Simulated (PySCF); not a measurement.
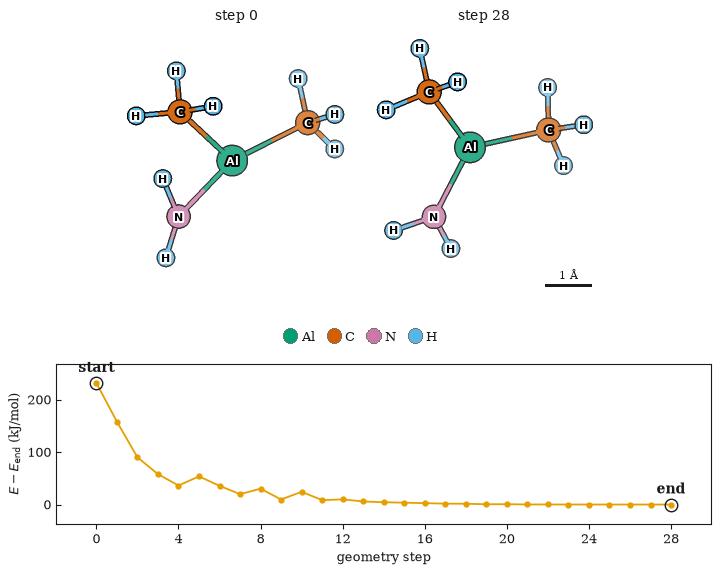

First and last geometry of a relaxation of C2H8AlN (started from a transition state, displaced along its imaginary mode), with the history of the run. The picture is a ball-and-stick view, seen at a tilt.

Computed with PySCF, RKS PBE0-D4/def2-TZVP, density fitting. 

### Read the history and describe the run.

It converged. The energy falls by 231.6 kJ/mol in 28 geometry steps. The largest move after the best rigid fit is that of an H atom, 1.29 Å. Largest moves by element: H 1.29 Å, C 0.49 Å, Al 0.47 Å, N 0.21 Å. Some distances before and after: C–H 1.625 → 3.401 Å, H–N 1.176 → 1.007 Å, Al–C 2.054 → 1.954 Å, Al–N 1.712 → 1.774 Å. Bond angles that change, for instance: Al–N–H 72.0° → 125.0°, N–Al–C 155.7° → 118.4°, H–N–H 141.2° → 110.0°. The run took 11 min on 4 threads of Intel Xeon @ 2.50GHz, with other jobs on the host.

```json
{"step": "0", "E − E(0), kJ/mol": "0.00"}
{"step": "1", "E − E(0), kJ/mol": "-73.64"}
{"step": "2", "E − E(0), kJ/mol": "-141.63"}
{"step": "3", "E − E(0), kJ/mol": "-173.66"}
{"step": "4", "E − E(0), kJ/mol": "-195.38"}
{"step": "5", "E − E(0), kJ/mol": "-177.93"}
{"step": "6", "E − E(0), kJ/mol": "-195.96"}
{"step": "7", "E − E(0), kJ/mol": "-211.82"}
{"step": "8", "E − E(0), kJ/mol": "-201.39"}
{"step": "9", "E − E(0), kJ/mol": "-222.04"}
{"step": "10", "E − E(0), kJ/mol": "-207.35"}
{"step": "11", "E − E(0), kJ/mol": "-223.19"}
{"step": "12", "E − E(0), kJ/mol": "-221.79"}
{"step": "13", "E − E(0), kJ/mol": "-225.75"}
{"step": "14", "E − E(0), kJ/mol": "-227.27"}
{"step": "15", "E − E(0), kJ/mol": "-228.07"}
{"step": "16", "E − E(0), kJ/mol": "-229.00"}
{"step": "17", "E − E(0), kJ/mol": "-229.90"}
{"step": "18", "E − E(0), kJ/mol": "-230.12"}
{"step": "19", "E − E(0), kJ/mol": "-231.08"}
{"step": "20", "E − E(0), kJ/mol": "-230.95"}
{"step": "21", "E − E(0), kJ/mol": "-231.50"}
{"step": "22", "E − E(0), kJ/mol": "-231.48"}
{"step": "23", "E − E(0), kJ/mol": "-231.58"}
{"step": "24", "E − E(0), kJ/mol": "-231.59"}
{"step": "25", "E − E(0), kJ/mol": "-231.60"}
{"step": "26", "E − E(0), kJ/mol": "-231.60"}
{"step": "27", "E − E(0), kJ/mol": "-231.60"}
{"step": "28", "E − E(0), kJ/mol": "-231.61"}
```
